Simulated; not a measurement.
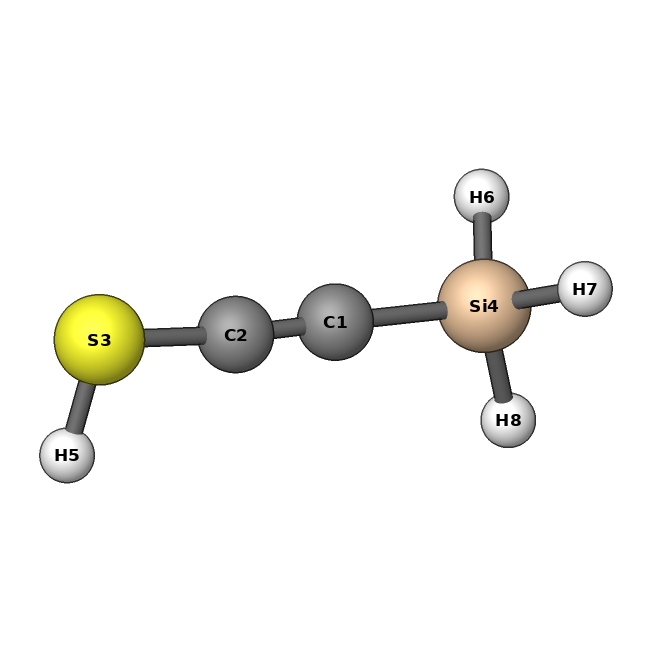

The questions are on Mulliken charges. The computed structure is the end point of a PBE0-D4/def2-TZVP optimisation. No frequency run is at hand to confirm it as a minimum. Properties computed with RKS PBE0-D4/def2-TZVP.

Which atom carries the highest charge (most positive or least negative)?

Si4 (0.21 e).

And the lowest?

C2 (−0.13 e).

List the Mulliken charges.

```tsv
atom	value (e)
C1	−0.11
C2	−0.13
S3	−0.10
Si4	0.21
H5	0.17
H6	−0.01
H7	−0.01
H8	−0.01
```

Mulliken values depend strongly on the basis set and can even reverse the polarity of a bond.

The PBE0-D4/def2-TZVP run behind this (8 atoms in its input) took 17 s (wall time) on 2 threads of Arm Neoverse V2. The host was shared, and the program was a development build.
